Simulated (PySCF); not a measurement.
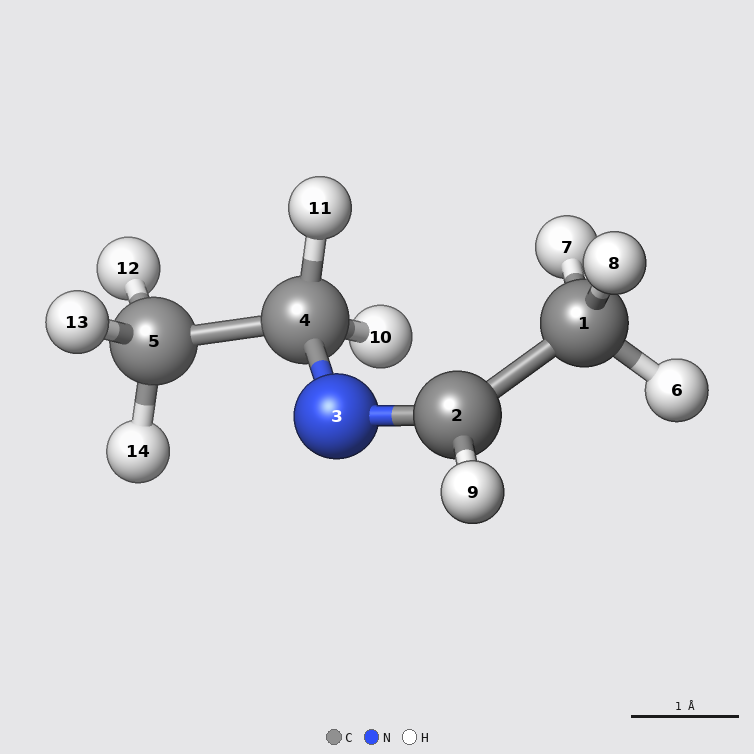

The view is orthographic, and the bar gives the scale. Computed geometry: PBE0-D3(BJ)/def2-SVP optimisation. No frequency run is at hand to confirm it as a minimum.

Give an XYZ file in the frame of the picture: x to the right, y up, z towards the viewer, origin at the mean of the atomic positions.

```xyz
14
C4H9N
C    1.99   0.18   0.82
C    0.80  -0.68   1.11
N   -0.34  -0.69   0.54
C   -0.63   0.21  -0.55
C   -2.05   0.01  -1.04
H    2.86  -0.45   0.56
H    1.83   0.90   0.00
H    2.27   0.75   1.72
H    0.94  -1.41   1.93
H    0.08   0.05  -1.38
H   -0.49   1.26  -0.23
H   -2.29   0.69  -1.87
H   -2.77   0.19  -0.22
H   -2.20  -1.02  -1.38
```

The PBE0-D3(BJ)/def2-SVP geometry optimisation behind this (14 atoms in its input) took 20 s of wall time on one thread (processor not recorded).
